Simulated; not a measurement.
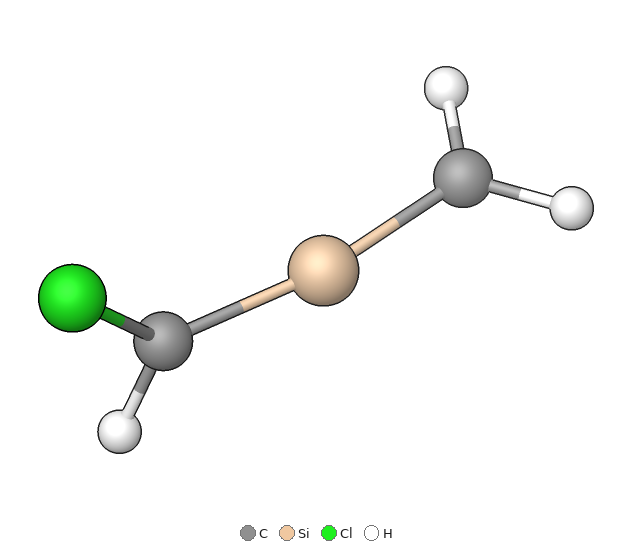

Computed geometry: PBE0-D4/def2-TZVP optimisation. No frequency run is at hand to confirm it as a minimum. Properties computed with RKS PBE0-D4/def2-TZVPP.

What does the calculation give?

The species is C2H3ClSi.
- HOMO energy (Kohn–Sham orbital): −6.54 eV
- LUMO energy (Kohn–Sham orbital): −1.79 eV
- HOMO–LUMO gap: 4.75 eV
- dispersion correction: −13.2 kJ/mol

Timing: the PBE0-D4/def2-TZVPP run behind this (7 atoms in its input) took 2.2 s (wall time) on 2 threads of AMD EPYC 7B13. The host was shared, and the program was a development build.
